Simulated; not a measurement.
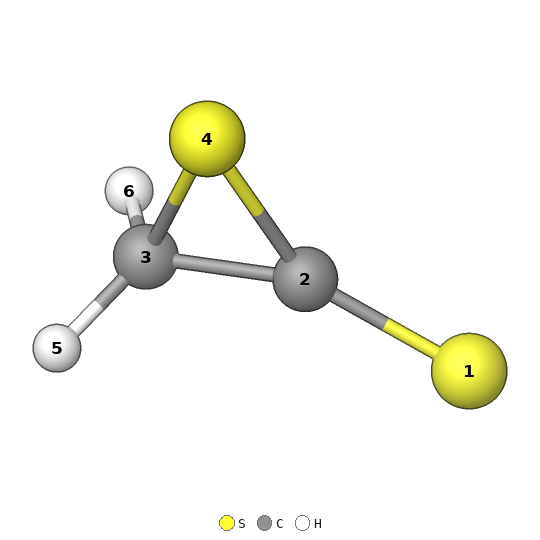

The geometry was computed by an optimisation with PBE-D4/def2-SVP. No frequency run is at hand to confirm it as a minimum.

What are the angles S1–C2–C3, S1–C2–S4, C3–C2–S4, C2–C3–S4, C2–C3–H5, S4–C3–H5, H5–C3–H6, C2–S4–C3?

```csv
angle,degrees
S1–C2–C3,146.4
S1–C2–S4,143.5
C3–C2–S4,70.1
C2–C3–S4,62.2
C2–C3–H5,118.9
S4–C3–H5,115.8
H5–C3–H6,114.8
C2–S4–C3,47.7
```

Time and hardware: a run of the calculation behind this (6 atoms in its input) took 11 s (wall time) on 2 threads of Intel Xeon Platinum 8259CL. The host was shared, and the program was a development build.
